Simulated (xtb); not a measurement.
**C₂H₅ClGeO: energy and gradient calculation**

C₂H₅ClGeO, computed with GFN1-xTB (xtb 6.7.1).

The geometry was optimised with GFN1-xTB.

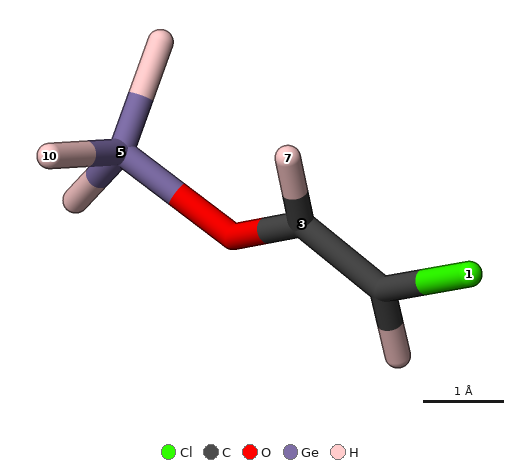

The structure (stick view, seen at a tilt; atoms are numbered from 1 in the order of the input). Sticks mark near contacts. Bond lengths as drawn: C–C 1.33 Å, C–Cl 1.72 Å, C–H 1.08 to 1.09 Å, C–O 1.37 Å, Ge–H 1.48 to 1.49 Å and Ge–O 1.81 Å.

## The input (struc.xyz)
```
10
start
Cl    -1.84151600     1.92124500     2.30827400
C     -1.38683100     1.37979900     0.73793400
C     -0.44191600     0.46209100     0.57310000
O     -0.08966300     0.04017800    -0.67846000
Ge     1.18386800    -1.20293900    -1.00587600
H     -1.91434700     1.83026800    -0.09295300
H      0.07570700     0.02268000     1.42813400
H      1.15570800    -1.27548600    -2.48178200
H      0.78628900    -2.46838500    -0.33483400
H      2.47270200    -0.70945200    -0.45352700
```

## File .CHRG
```
0
```

## File .UHF
```
0
```

Launch command:
```bash
xtb struc.xyz --gfn 1 --acc 0.0001 --grad --parallel 1 > xtb.out 2> xtb.err
```

## The program's output
```
* xtb version 6.7.1
   ID    Z sym.   atoms
    1   17 Cl     1
    2    6 C      2, 3
    3    8 O      4
    4   32 Ge     5
    5    1 H      6-10

           -------------------------------------------------
          |                Calculation Setup                |
           -------------------------------------------------

          program call               : xtb struc.xyz --gfn 1 --acc 0.0001 --grad --parallel 1
          coordinate file            : struc.xyz
          omp threads                :                     1

           -------------------------------------------------
          |                 G F N 1 - x T B                 |
           -------------------------------------------------

      * Hamiltonian:
        H0-scaling (s, p, d)           1.850000    2.250000    2.000000
        zeta-weighting                 0.000000
      * Dispersion:
        s8                             2.400000
        a1                             0.630000
        a2                             5.000000
        s9                             0.000000
      * Repulsion:
        kExp                           1.500000
        rExp                           1.000000
      * Coulomb:
        alpha                          2.000000
        third order                    atomic
        anisotropic                    false
      * Halogen bond correction:
        rad-scale                      1.300000
        damping                        0.440000

          ...................................................
          :                      SETUP                      :
          :.................................................:
          :  # basis functions                  42          :
          :  # atomic orbitals                  40          :
          :  # shells                           22          :
          :  # electrons                        30          :
          :  # halogen bonds                     1          :
          :  max. iterations                   250          :
          :  Hamiltonian                  GFN1-xTB          :
          :  restarted?                      false          :
          :  GBSA solvation                  false          :
          :  PC potential                    false          :
          :  electronic temp.          300.0000000     K    :
          :  accuracy                    0.0001000          :
          :  -> integral cutoff          0.6500000E+02      :
          :  -> integral neglect         0.1000000E-11      :
          :  -> SCF convergence          0.1000000E-09 Eh   :
          :  -> wf. convergence          0.2000000E-08 e    :
          :  Broyden damping             0.4000000          :
          :  net charge                          0          :
          :  unpaired electrons                  0          :
          ...................................................

 iter      E             dE          RMSdq      gap      omega  full diag
   1    -17.5177554 -0.175178E+02  0.700E+00    4.62       0.0  T
   2    -17.5883292 -0.705738E-01  0.407E+00    2.61       1.0  T
   3    -17.5531744  0.351548E-01  0.260E+00    4.52       1.0  T
   4    -17.6418698 -0.886954E-01  0.362E-01    4.07       1.0  T
   5    -17.6423660 -0.496201E-03  0.142E-01    3.98       1.0  T
   6    -17.6424517 -0.856651E-04  0.557E-02    3.98       1.0  T
   7    -17.6424528 -0.110773E-05  0.245E-02    3.99       1.3  T
   8    -17.6424614 -0.861972E-05  0.384E-03    3.97       8.2  T
   9    -17.6424615 -0.540122E-07  0.118E-03    3.97      26.9  T
  10    -17.6424615  0.102877E-08  0.511E-04    3.97      61.9  T
  11    -17.6424615 -0.564221E-08  0.187E-04    3.97     169.2  T
  12    -17.6424615 -0.702549E-09  0.472E-05    3.97     669.3  T
  13    -17.6424615 -0.549072E-10  0.429E-06    3.97    7369.9  T
  14    -17.6424615 -0.401457E-12  0.321E-07    3.97   98605.6  T
  15    -17.6424615 -0.142109E-13  0.105E-07    3.97  100000.0  T
  16    -17.6424615 -0.319744E-13  0.646E-09    3.97  100000.0  T
  17    -17.6424615 -0.177636E-13  0.349E-10    3.97  100000.0  T

   *** convergence criteria satisfied after 17 iterations ***

         #    Occupation            Energy/Eh            Energy/eV
      -------------------------------------------------------------
         1        2.0000           -0.9065304             -24.6679
       ...           ...                  ...                  ...
         9        2.0000           -0.5213034             -14.1854
        10        2.0000           -0.4978120             -13.5462
        11        2.0000           -0.4973965             -13.5348
        12        2.0000           -0.4856426             -13.2150
        13        2.0000           -0.4852712             -13.2049
        14        2.0000           -0.4538199             -12.3491
        15        2.0000           -0.4100367             -11.1577 (HOMO)
        16                         -0.2640895              -7.1862 (LUMO)
        17                         -0.2537733              -6.9055
        18                         -0.2209768              -6.0131
        19                         -0.2196813              -5.9778
        20                         -0.1940765              -5.2811
       ...                                ...                  ...
        40                          0.5846209              15.9083
      -------------------------------------------------------------
                  HL-Gap            0.1459472 Eh            3.9714 eV
             Fermi-level           -0.3370631 Eh           -9.1720 eV

 SCC (total)                   0 d,  0 h,  0 min,  0.029 sec
 SCC setup                      ...        0 min,  0.000 sec (  0.384%)
 Dispersion                     ...        0 min,  0.000 sec (  0.157%)
 classical contributions        ...        0 min,  0.000 sec (  0.085%)
 integral evaluation            ...        0 min,  0.005 sec ( 17.691%)
 iterations                     ...        0 min,  0.012 sec ( 40.499%)
 molecular gradient             ...        0 min,  0.012 sec ( 40.034%)
 printout                       ...        0 min,  0.000 sec (  1.068%)

         :::::::::::::::::::::::::::::::::::::::::::::::::::::
         ::                     SUMMARY                     ::
         :::::::::::::::::::::::::::::::::::::::::::::::::::::
         :: total energy             -17.514235706174 Eh    ::
         :: gradient norm              0.000034865159 Eh/a0 ::
         :: HOMO-LUMO gap              3.971425169982 eV    ::
         ::.................................................::
         :: SCC energy               -17.642461494032 Eh    ::
         :: -> electrostatic           0.058397352247 Eh    ::
         :: repulsion energy           0.131575825481 Eh    ::
         :: dispersion energy         -0.003350037623 Eh    ::
         :: halogen bond corr.         0.000000000000 Eh    ::
         :: add. restraining           0.000000000000 Eh    ::
         :: total charge              -0.000000000000 e     ::
         :::::::::::::::::::::::::::::::::::::::::::::::::::::

           -------------------------------------------------
          |                Property Printout                |
           -------------------------------------------------

    * Orbital Energies and Occupations

         #    Occupation            Energy/Eh            Energy/eV
      -------------------------------------------------------------
         1        2.0000           -0.9065304             -24.6679
       ...           ...                  ...                  ...
         3        2.0000           -0.6946586             -18.9026
         4        2.0000           -0.6547843             -17.8176
         5        2.0000           -0.6270510             -17.0629
         6        2.0000           -0.5869297             -15.9712
         7        2.0000           -0.5738287             -15.6147
         8        2.0000           -0.5665137             -15.4156
         9        2.0000           -0.5213034             -14.1854
        10        2.0000           -0.4978120             -13.5462
        11        2.0000           -0.4973965             -13.5348
        12        2.0000           -0.4856426             -13.2150
        13        2.0000           -0.4852712             -13.2049
        14        2.0000           -0.4538199             -12.3491
        15        2.0000           -0.4100367             -11.1577 (HOMO)
        16                         -0.2640895              -7.1862 (LUMO)
        17                         -0.2537733              -6.9055
        18                         -0.2209768              -6.0131
        19                         -0.2196813              -5.9778
        20                         -0.1940765              -5.2811
        21                         -0.1854261              -5.0457
        22                         -0.1800851              -4.9004
        23                         -0.0978887              -2.6637
        24                         -0.0895915              -2.4379
        25                         -0.0866415              -2.3576
        26                         -0.0807753              -2.1980
       ...                                ...                  ...
        40                          0.5846209              15.9083
      -------------------------------------------------------------
                  HL-Gap            0.1459472 Eh            3.9714 eV
             Fermi-level           -0.3370631 Eh           -9.1720 eV

  Mulliken/CM5 charges         n(s)   n(p)   n(d)
     1Cl   -0.12748 -0.13171   1.942  5.190 -0.005
     2C     0.01460 -0.03586   1.048  2.937  0.000
     3C     0.22044  0.19474   1.001  2.778  0.000
     4O    -0.45409 -0.52797   1.700  4.754  0.000
     5Ge    0.34560  0.16756   1.374  1.900  0.380
     6H     0.05155  0.11019   0.948  0.000  0.000
     7H     0.02766  0.09167   0.972  0.000  0.000
     8H    -0.01713  0.05416   1.017  0.000  0.000
     9H    -0.03057  0.03861   1.031  0.000  0.000
    10H    -0.03057  0.03861   1.031  0.000  0.000

Wiberg/Mayer (AO) data.
largest (>0.10) Wiberg bond orders for each atom

 ---------------------------------------------------------------------------
     #   Z sym  total        # sym  WBO       # sym  WBO       # sym  WBO
 ---------------------------------------------------------------------------
     1  17 Cl   1.105 --     2 C    0.995
     2   6 C    3.922 --     3 C    1.827     1 Cl   0.995     6 H    0.970
     3   6 C    3.920 --     2 C    1.827     4 O    1.017     7 H    0.950
     4   8 O    2.253 --     5 Ge   1.033     3 C    1.017
     5  32 Ge   3.879 --     4 O    1.033     8 H    0.912    10 H    0.910
                             9 H    0.910
     6   1 H    1.007 --     2 C    0.970
     7   1 H    1.006 --     3 C    0.950
     8   1 H    0.999 --     5 Ge   0.912
     9   1 H    0.998 --     5 Ge   0.910
    10   1 H    0.998 --     5 Ge   0.910
 ---------------------------------------------------------------------------

Topologies differ in total number of bonds
Writing topology from bond orders to xtbtopo.mol

 dipole moment from electron density (au)
     X       Y       Z
   0.6270  -0.6114  -0.1499  total (Debye):    2.258

           -------------------------------------------------
          | TOTAL ENERGY              -17.514235706174 Eh   |
          | GRADIENT NORM               0.000034865159 Eh/α |
          | HOMO-LUMO GAP               3.971425169982 eV   |
           -------------------------------------------------

------------------------------------------------------------------------
------------------------------------------------------------------------
 total:
 *  cpu-time:     0 d,  0 h,  0 min,  0.044 sec
 * ratio c/w:     0.976 speedup
 SCF:
 *  cpu-time:     0 d,  0 h,  0 min,  0.028 sec
 * ratio c/w:     0.973 speedup
```

## Standard error
```
normal termination of xtb
```

## Summary

- outcome: converged
- electrons treated: 30
- total energy: −17.514236 hartree
- dispersion energy: −0.003350 hartree
- basis functions: 42
- largest force: 0.001 eV/Å
- HOMO: −11.16 eV
- LUMO: −7.19 eV
- dipole moment: 2.26 D
- hardware: 1 thread of Intel Xeon @ 2.50GHz (Skylake/Cascade Lake), 189 GiB of memory available, shared host
- peak memory: 0.072 GiB
